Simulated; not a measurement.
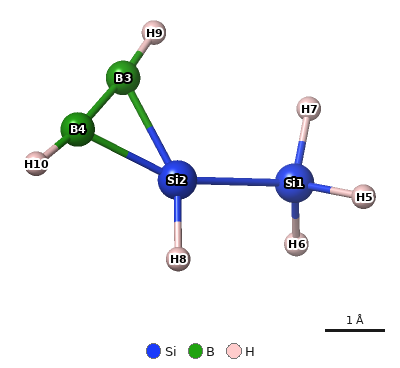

B₂Si₂H₆, before the relaxation. A ball-and-stick model, seen at a tilt.

The run was meant to prepare an end point of a later path (hydrogen shift) calculation, from a guessed geometry; whether the relaxed structure still is that end point isn't judged here.

All numbers below come from RKS PBE0-D4/cc-pVDZ.

Input file:
```yaml
crystal:
  periodic: [false, false, false]
  atoms:
    - { symbol: Si, position_ang: [-1.68224, 0.32489, -0.61225] }
    - { symbol: Si, position_ang: [0.36039, -0.6022, -0.00813] }
    - { symbol: B, position_ang: [1.52428, 0.78028, 0.83974] }
    - { symbol: B, position_ang: [2.2095, -0.53447, 0.76977] }
    - { symbol: H, position_ang: [-1.98105, 0.19801, -2.04656] }
    - { symbol: H, position_ang: [-2.82413, -0.26601, 0.10198] }
    - { symbol: H, position_ang: [-1.72142, 1.7613, -0.31757] }
    - { symbol: H, position_ang: [0.17147, -2.01638, -0.44965] }
    - { symbol: H, position_ang: [1.08464, 1.85506, 0.94002] }
    - { symbol: H, position_ang: [2.85856, -1.50048, 0.78265] }
basis:
  gaussian: { orbitals: cc-pVDZ }
hamiltonian:
  xc: pbe0
  dispersion: d4
relax:
  f_tol: 0.02
  max_steps: 50
```

Command:
```bash
dft run input.yaml --threads 2 --pin off --max-ram 3072MiB --backend cpu --events-out ev --progress --plain --runs-dir out
```

> Predict the outcome.

The energy falls by 0.192 eV in 5 geometry steps. The largest force component goes from 0.8 to 0.014 eV/Å. The atom that moves furthest after the best rigid fit is H8 (0.19 Å). Largest moves by element: H 0.19 Å, Si 0.06 Å, B 0.05 Å. Some distances before and after: Si2–B4 2.007 → 2.087 Å, Si1–H5 1.471 → 1.500 Å, Si1–H7 1.467 → 1.495 Å, B4–H10 1.164 → 1.189 Å. Bond angles that change, for instance: Si2–B4–H10 119.3° → 109.6°, Si1–Si2–H8 100.9° → 110.5°, B3–Si2–H8 148.8° → 140.2°. The run took 17 s on 2 threads of Arm Neoverse V1, on a shared host, peak memory 0.19 GiB.

The structure at the end:

```xyz
10

Si   -1.7133    0.3811   -0.6091
Si    0.3312   -0.5994   -0.0185
B     1.5122    0.7883    0.8274
B     2.2513   -0.5163    0.7941
H    -1.9450    0.2038   -2.0801
H    -2.8235   -0.2977    0.1362
H    -1.6833    1.8361   -0.2674
H     0.3419   -2.0527   -0.3846
H     0.9687    1.8459    0.8741
H     2.7599   -1.5890    0.7279
```

After the run, drawn alike:

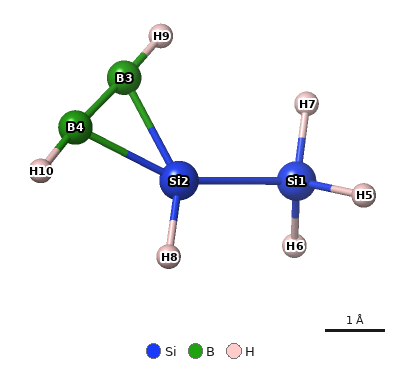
